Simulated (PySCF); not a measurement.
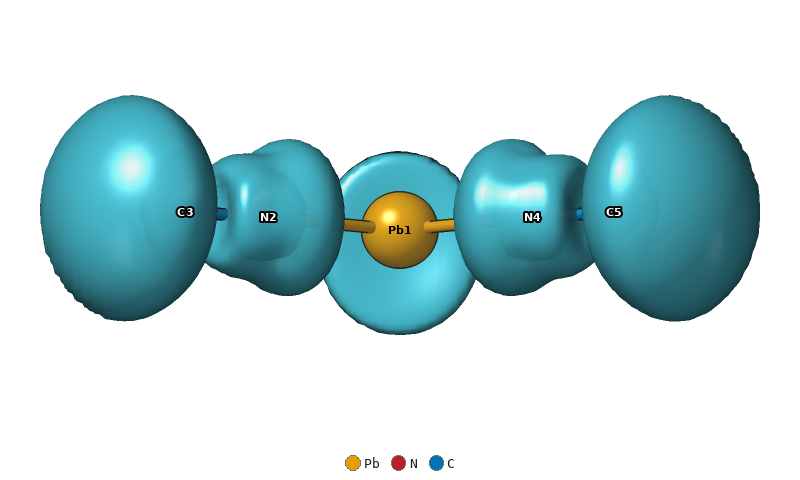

The picture shows: C$_{2}$N$_{2}$Pb. Isosurface of the ELF at 0.75 (cyan), seen from one side. Core shells and regions of very low density are left out.

Core potentials replace the inner electrons of Pb.

All numbers below come from RKS PBE0, Pb def2-SVP with ECP60, N def2-SVP, C def2-SVP; non-relativistic Hamiltonian with scalar-relativistic core potentials where named; density fitting (PySCF).

Input file:

```
mol = gto.M(atom='''
Pb    -0.00000     0.00000    -0.72004
N      1.62078    -0.00000     0.76885
C      2.63370    -0.00000     1.38070
N     -1.62078     0.00000     0.76885
C     -2.63370     0.00000     1.38070''',
    basis={'Pb': 'def2-SVP', 'N': 'def2-SVP', 'C': 'def2-SVP'},
    ecp={'Pb': 'def2-SVP'},
    charge=0, spin=0)
mf = dft.RKS(mol, xc='PBE0')
mf.grids.atom_grid = (75, 302)  # f atoms: at least (60, 302), unpruned
mf = mf.density_fit()  # Pb def2-universal-JKFIT, N def2-universal-JKFIT, C def2-universal-JKFIT
mf.conv_tol = 1e-09; mf.max_cycle = 55
mf.kernel(dm0)
```

Launched as:

```sh
OMP_NUM_THREADS=2 python run.py
```

**What do the ELF domains correspond to?**

The surface consists of two regions on N in which the atom's valence shell and bonds are merged, two lobes on C, pointing away from the bonds (lone pairs) and one lobe on Pb, pointing away from the bonds (lone pairs).

Values along some short contacts:
C–N (1.18 Å): the ELF peaks at about 0.85 between the atoms (a short, multiple covalent bond). Pb–N (2.20 Å): the ELF peaks at about 0.90 in the valence shell of N, 0.6 Å from its nucleus, and drops to about 0.15 between the two atoms.

Time and hardware: the PySCF run behind this (5 atoms in its input) needed 5.4 s of wall time on 2 threads of Arm Neoverse V2. The host was shared with other jobs, which can slow a run.
